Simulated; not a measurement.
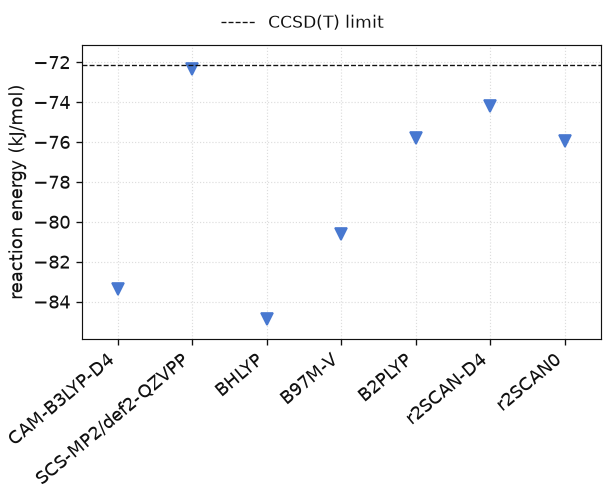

Electronic reaction energy of BNH₄SeO (NB(O)[SeH]) + SiH₄O (O[SiH3]) → BSiNH₆O₂ (NB(O)O[SiH3]) + H₂Se ([SeH2]) (SMILES in brackets) at several levels (functionals in def2-TZVPP unless a basis is named), isolated molecules at PBE0-D4 triple-zeta geometries, minima by their frequencies, no zero-point or thermal terms. The line is frozen-core CCSD(T) at the basis limit (MP2 extrapolated from triple and quadruple zeta, plus CCSD(T) less MP2 in a smaller set). B2PLYP holds a correlation term that converges slowly with the basis, so part of the distance to the limit is basis error. No dispersion term is added to BHLYP, B2PLYP and r2SCAN0. The distance of SCS-MP2/def2-QZVPP to the limit includes basis error.

Question: Which level comes closest to the line (CCSD(T) limit), and which misses most?

Answer: Closest SCS-MP2/def2-QZVPP (−72.3 kJ/mol), against −72.2 kJ/mol; farthest BHLYP (−84.9 kJ/mol).

Question: What range do the values span, the line included?

Answer: From −84.9 kJ/mol (BHLYP) to −72.2 kJ/mol (CCSD(T) limit).

Note: no scalar relativity up to krypton; outer-core shells are correlated without core-valence functions, which makes the correlated values less sure; one conformer of each flexible molecule.
